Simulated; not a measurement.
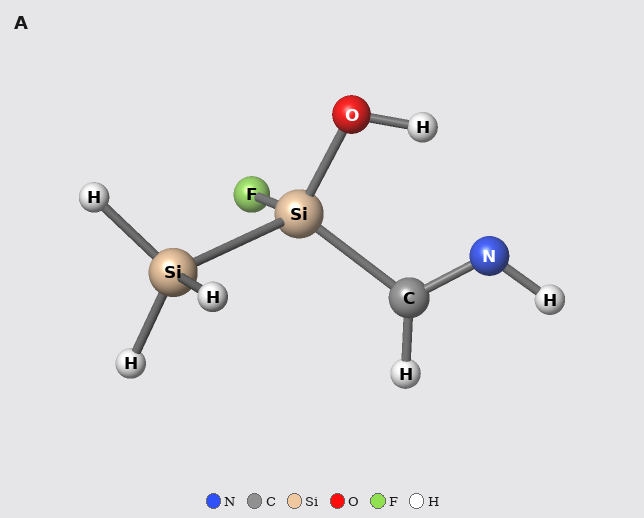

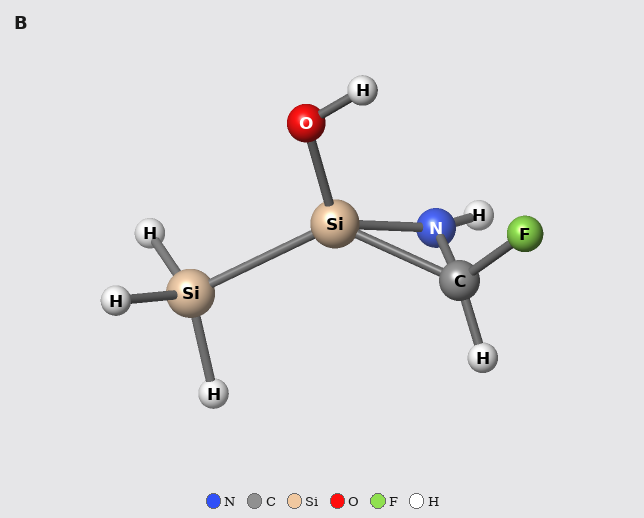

2 stationary structures of one formula. Geometries: PBE-D4/def2-SVP. Electronic energies: PBE-D4/def2-SVP, without zero-point energy. No frequency run is at hand to confirm each as a minimum. Each is one conformer, not always the lowest.

How are they related?

Answer. They are constitutional isomers of CH6FNOSi2: A `[H]/N=C/[Si@@](O)(F)[SiH3]`, B `O[Si@@]1([SiH3])N[C@H]1F`.

Rank them by energy, lowest first.

Answer. A is lowest; B lies 170.9 kJ/mol above it.

Of two timed runs behind this (inputs of 12 atoms), the shorter needed 29 s of wall time and the longer 47 s, on 2 threads of AMD EPYC 7R13. The hosts were shared, and the program was a development build.
